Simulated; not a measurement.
# A thicker film of MgO (110) from five thinner ones

In a field along its normal an insulating film takes a dipole p. Written as a length, p/(ε₀AE), it should grow by 1 − 1/ε for each ångström added.

**Method.** Plane waves with PAW datasets (the program's set soft_2), PBEsol; rocksalt films relaxed at a bulk in-plane lattice constant near the measured one, then held in weak fields of both signs with a dipole correction (A is the cell's area, E the outer field).

```tsv
run	distance between the outer atoms (Å)	p/(ε₀AE) (Å)
5 units	5.874	6.480
6 units	7.365	7.482
8 units	10.346	9.551
9 units	11.836	10.583
12 units	16.308	13.677
16 units	22.270	?
```

**Question.** What value belongs in the row marked “?”, and how far can the other rows tell?

A least-squares line through the 5 rows shown has slope 0.6907 and intercept 2.4088; no row lies more than 0.014 Å off it. That slope means ε = 1/(1 − 0.6907) = 3.23. At 22.270 it gives 0.6907 × 22.270 + 2.4088 = 17.791 Å, beyond the rows fitted. Rounding and scatter of the rows alone allow about ±0.032 Å there.

The run itself gives 17.803 Å: a miss of +0.012 Å, or 0.1 % of the value. The length is met to within 1 %, though ε is more sensitive than the length: the two thickest films give ε = 3.25.

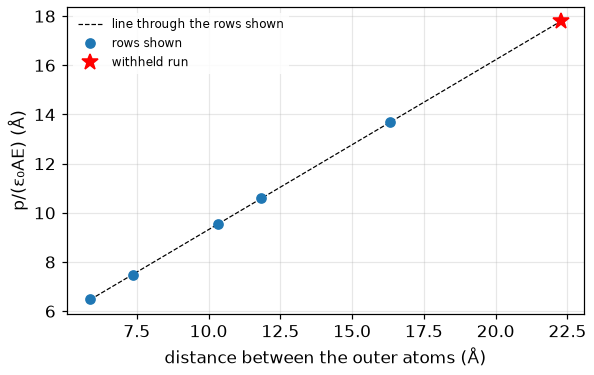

The fit and the withheld run.

**Limits.** This is the electronic response alone. A unit is one step of the cut along the normal (a plane, a pair of planes or a cell), and the layers relax along it, away from their bulk spacing where the functional's lattice constant differs from the one held.

Measured cost of this study's runs, whether or not they are used above (PBEsol, MgO, k-mesh 10×6×1, cutoff 420 eV), all on 4 threads of Arm Neoverse V1, shared host:

| run | atoms | runs | wall time |
| --- | --- | --- | --- |
| relaxation of atoms | 10 | 3 | 30 to 42 s each |
| SCF | 10 | 3 | 12 to 14 s each |
| relaxation of atoms | 12 | 1 | 56 s |
| SCF | 12 | 3 | 16 to 18 s each |
| relaxation of atoms | 16 | 3 | 66 to 94 s each |
| SCF | 16 | 3 | 28 to 32 s each |
| relaxation of atoms | 18 | 1 | 2 min |
| SCF | 18 | 3 | 34 to 39 s each |
| relaxation of atoms | 24 | 3 | 2.4 to 3.5 min each |
| SCF | 24 | 3 | 65 to 73 s each |
| relaxation of atoms | 32 | 1 | 6.8 min |
| SCF and DOS | 32 | 1 | 2.1 min |
| SCF | 32 | 2 | 2.3 min each |

[Logs are printed without paths, hosts, clocks, repeated set-up lines and the standing remarks that a program may print on its own settings, such as how far it seeks lower states.]
